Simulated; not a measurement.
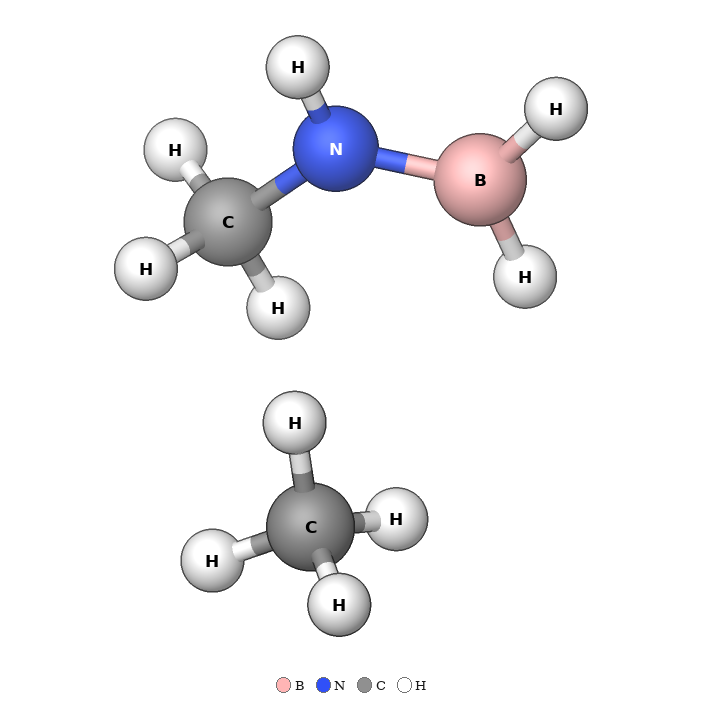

Computed geometry: PBE0-D4/def2-TZVP optimisation. No frequency run is at hand to confirm it as a minimum. Properties computed with RKS PBE0-D4/def2-TZVP.

**Estimate the dispersion correction.**

−14.5 kJ/mol.

**Estimate the dipole moment.**

2.03 D.

Time and hardware: the PBE0-D4/def2-TZVP run behind this (14 atoms in its input) took 2.6 min on 4 threads of Arm Neoverse V1. The host was shared, so the time is rough. The program was a development build.
